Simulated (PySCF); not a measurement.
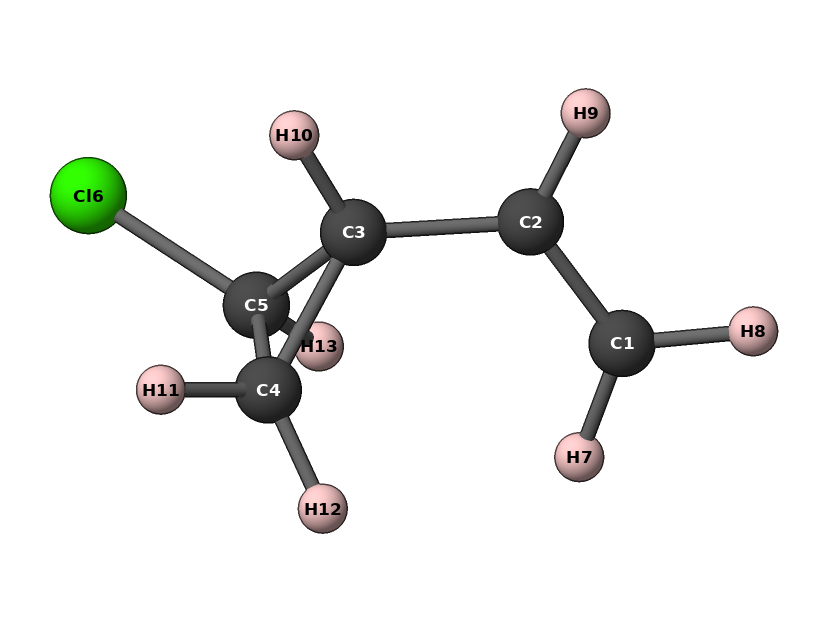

The questions are on isotropic NMR shieldings of the H atoms. Geometry: a frame of a GFN2-xTB molecular-dynamics simulation, not a minimum. Method: GIAO PBE0/pcSseg-1 NMR shielding, non-relativistic, gas phase (PySCF 2.14.0).

List the isotropic NMR shieldings of the H atoms.

```json
{"atom": "H7", "σ (ppm)": "25.76"}
{"atom": "H8", "σ (ppm)": "26.00"}
{"atom": "H9", "σ (ppm)": "24.44"}
{"atom": "H10", "σ (ppm)": "29.77"}
{"atom": "H11", "σ (ppm)": "29.17"}
{"atom": "H12", "σ (ppm)": "29.56"}
{"atom": "H13", "σ (ppm)": "29.19"}
```

The PBE0/pcSseg-1 NMR shielding run behind this (13 atoms in its input) took 12 s of wall time on one thread of Arm Neoverse V2, with a peak memory of 0.71 GiB. The host was shared with other jobs, which can slow a run.
